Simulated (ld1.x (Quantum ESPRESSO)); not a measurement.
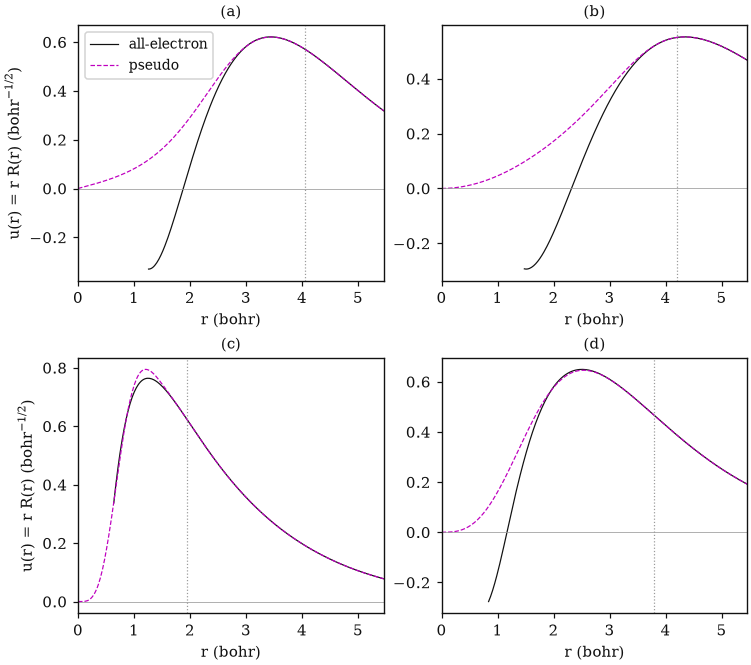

Pseudo-waves (dashed) against the all-electron radial functions (solid). Dotted lines mark the matching radii. The all-electron curves start outside the innermost oscillations, which aren't drawn.

ld1.x (Quantum ESPRESSO) 7.5, BLYP, scalar-relativistic. The levels are (a) -14.02 eV, (b) -9.72 eV, (c) -11.96 eV, (d) -13.30 eV.

> Identify the atom and the shell in each panel.

Actinium (Ac), core [Rn], valence 5f0 6d1 7s0 7p0 (charge +2): (a) 7s, (b) 7p, (c) 5f, (d) 6d.

> Are the pseudo-waves norm-conserving?

Yes. The TM scheme keeps the all-electron norm inside the radius.

The potential isn't sound: its ghost test gives ghost state below the valence levels: s at -19.4 eV.

Timing: the calculation behind this took 3.1 s (wall time) on one thread (processor not recorded).
